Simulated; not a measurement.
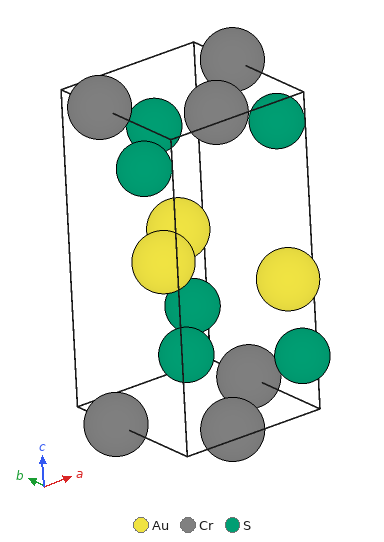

Structure drawing (spheres-only), viewed slightly off an axis. The parallelepiped is the cell (the run's own, in a reduced setting).

```cif
data_structure
_symmetry_space_group_name_H-M 'P 1'
_symmetry_Int_Tables_number 1
_cell_length_a 3.5667
_cell_length_b 6.0073
_cell_length_c 7.5233
_cell_angle_alpha 83.152
_cell_angle_beta 76.820
_cell_angle_gamma 89.742
_cell_volume 155.79
loop_
_atom_site_label
_atom_site_type_symbol
_atom_site_fract_x
_atom_site_fract_y
_atom_site_fract_z
_atom_site_occupancy
Au1 Au 0.24688 0.43882 0.50740 1
Au2 Au 0.77503 0.95153 0.45062 1
Cr1 Cr 0.49182 0.18326 0.98300 1
Cr2 Cr 0.00296 0.65257 0.99858 1
S1 S 0.40198 0.46634 0.18732 1
S2 S 0.85581 0.95708 0.19581 1
S3 S 0.06910 0.35168 0.84221 1
S4 S 0.56622 0.86266 0.82221 1
```

The calculation used an electronic-structure code, DFT, PAW plane waves, r2SCAN+U, with a basis cut at 500 eV, k-points about 0.36 Å⁻¹ apart, Fermi-Dirac smearing of 0.1 eV, U_eff = 3.90 eV on Cr d, collinear spins.

> Predict the magnetic state of this cell.

In the lowest state found: ferromagnetic (within this cell). Site moments: 2 Cr +2.9 μB. The net spin moment of the whole cell is 6.0 μB.

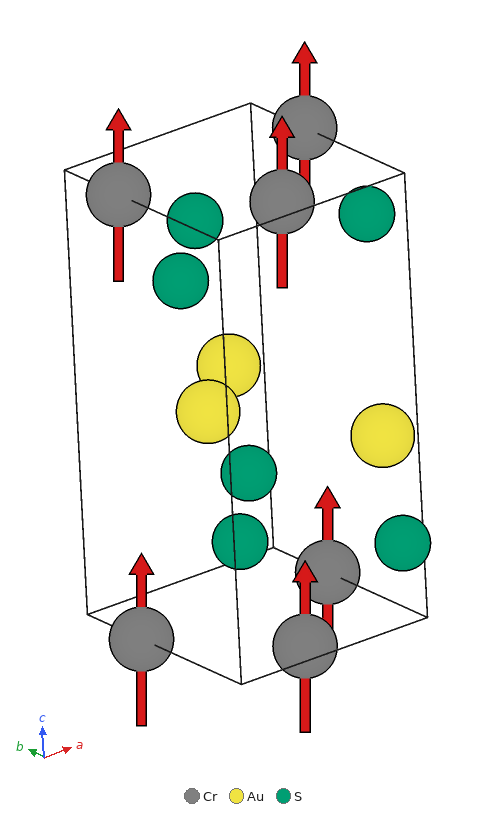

Arrows are the site magnetic moments above 0.25 μB (those induced on non-metal atoms are left out); longer means larger, and red and blue are up and down (without spin-orbit coupling the axis itself is arbitrary).

The model is a known structure type with the cell strained and the atoms shaken on purpose; its atoms and cell weren't optimised. A calculation with the program used it as input.

At this level of theory the cell isn't at rest (compressed, at 9 GPa and forces up to 13.6 eV/Å), so its distances can differ from those at equilibrium, the more so the softer the solid, and its magnetic state may change on relaxation.

Time and hardware: the run behind this (8 atoms in its input) took 2.8 min of wall time on one thread of Intel Xeon Platinum 8488C (Sapphire Rapids). Launch command: `dft run input.yaml --threads 1 --pin off --max-ram 2560MiB --backend cpu --events-out ev --progress --plain --runs-dir out`. The host was shared, so the time is rough. The program was a development build.
